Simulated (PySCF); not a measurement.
# Atomic calculation, with input and output: Sr

System: Sr, configuration 1s2 2s2 2p6 3s2 3p6 3d10 4s2 4p6 5s1 6s1, multiplicity 3.
Method: unrestricted PBE0, dyall-av2z, non-relativistic, point nucleus (PySCF).

### Output (extracts)
```
damping factor = 0
level_shift factor = 0
DIIS = <class 'pyscf.scf.diis.CDIIS'>
diis_start_cycle = 1
diis_space = 10
diis_damp = 0
SCF conv_tol = 1e-09
SCF conv_tol_grad = None
number electrons alpha = 20  beta = 18
XC functionals = PBE0
    C. Adamo and V. Barone.,  J. Chem. Phys. 110, 6158 (1999)
    M. Ernzerhof and G. E. Scuseria.,  J. Chem. Phys. 110, 5029 (1999)
cycle= 1 E= -3132.92326877099  delta_E= -0.013  |g|= 0.0262  |ddm|= 0.516
cycle= 2 E= -3132.92336632306  delta_E= -9.76e-05  |g|= 0.0113  |ddm|= 0.178
cycle= 3 E= -3132.92337782999  delta_E= -1.15e-05  |g|= 0.0024  |ddm|= 0.0613
cycle= 4 E= -3132.92338018489  delta_E= -2.35e-06  |g|= 0.000464  |ddm|= 0.043
cycle= 5 E= -3132.9233807244  delta_E= -5.4e-07  |g|= 0.000152  |ddm|= 0.0222
cycle= 6 E= -3132.92338087628  delta_E= -1.52e-07  |g|= 3.48e-05  |ddm|= 0.0161
cycle= 7 E= -3132.92338088627  delta_E= -9.99e-09  |g|= 3.09e-06  |ddm|= 0.00484
cycle= 8 E= -3132.9233808864  delta_E= -1.23e-10  |g|= 1.19e-07  |ddm|= 0.000577
converged SCF energy = -3132.9233808864  <S^2> = 2.0001823  2S+1 = 3.0001215
```

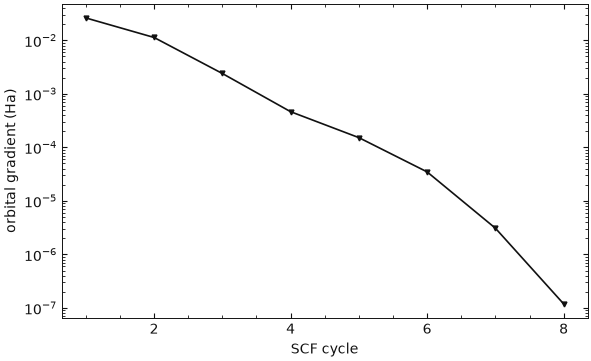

Figure 1. Convergence: orbital gradient against the SCF cycle. The residual falls at every step. It goes from 0.026 to 1.2×10⁻⁷ in 8 steps.

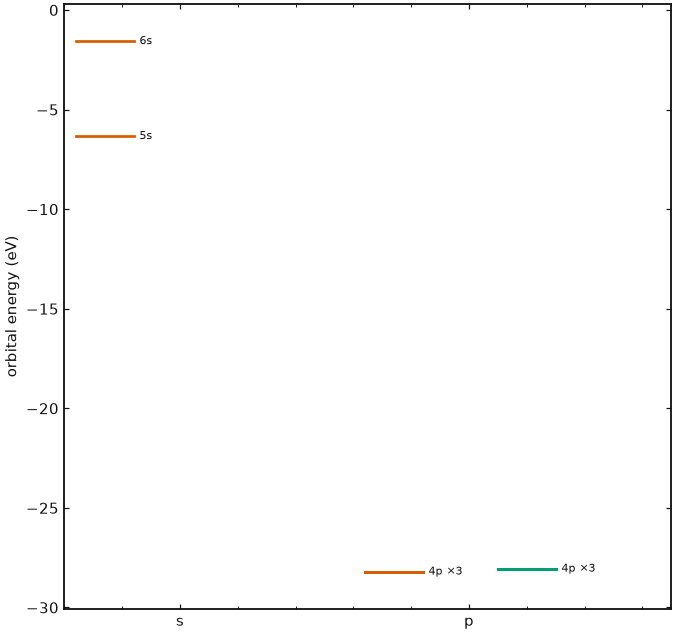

Figure 2. Orbital energies of the mean field, from the top down to −28.2 eV, by angular momentum, α spin at the left of each column and β at the right; ×n counts the orbitals under one label. Empty levels that the record names by l alone aren't drawn. The highest filled orbital is 6s α at −1.56 eV, the lowest empty one s β at −4.01 eV.

### The input
```python
from pyscf import gto, scf, dft, mp, cc
import basis_set_exchange as bse
mol = gto.M(atom="Sr 0 0 0", charge=0, spin=2, symmetry="D2h",
            basis=gto.basis.parse(bse.get_basis("dyall-av2z", elements=["Sr"], fmt="nwchem")))
mf = dft.UKS(mol, xc="PBE0")
mf.irrep_nelec = {'Ag': (8, 6), 'B1g': (1, 1), 'B2g': (1, 1), 'B3g': (1, 1), 'B1u': (3, 3), 'B2u': (3, 3), 'B3u': (3, 3)}
mf.kernel()
```

The script is an equivalent of what the driver set up; the driver started from orbitals of its own, so the log can be shorter than this script's would be, and it computed the properties (radii, ⟨L²⟩, response) afterwards. It held the occupations shell by shell, which the script's counts by irreducible representation don't always enforce.

### Key numbers

| quantity | value |
| --- | --- |
| outcome | converged |
| total energy | −3132.9234 hartree |
| kinetic energy | 3131.2823 hartree |
| ⟨S²⟩ | 2.000 |
| SCF iterations | 8 |
| hardware | 1 CPU thread, shared host |
| CPU time | 9.1 s (integrals apart) |

### Remarks

The driver held the occupations shell by shell, and empty d and p levels lie below the filled 6s. The script shown fixes the counts by irreducible representation only, so by itself it can fall to another configuration. Relativity is left out, which matters for an atom this heavy. This is not the ground configuration of the species.
